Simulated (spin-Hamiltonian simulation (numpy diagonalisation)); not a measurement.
# EPR of Gd³⁺ as the crystal turns

Each point is a computed resonance of Gd³⁺ at 34 GHz for one direction of the field in the zx plane; larger points absorb more strongly. Spin S = 7/2; g = 1.9941; D = −700 MHz; E = −197 MHz. Nuclei are left out.

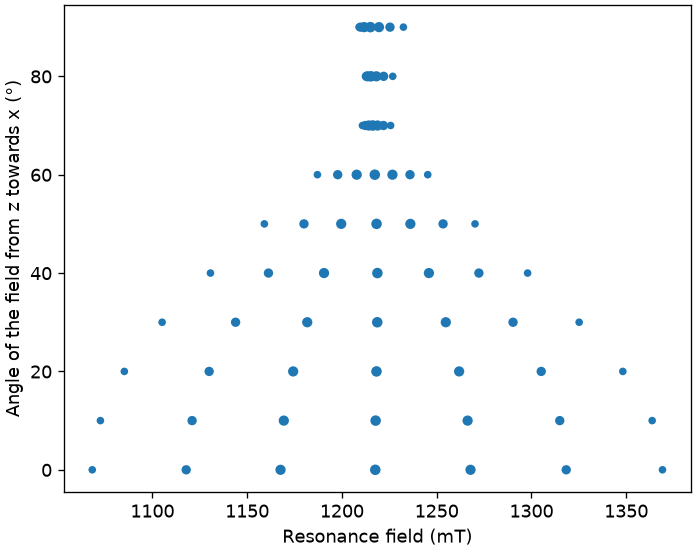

A spin of 7/2 has seven allowed transitions in a strong field. With the field along z the lines run from 1068.2 to 1369.1 mT.
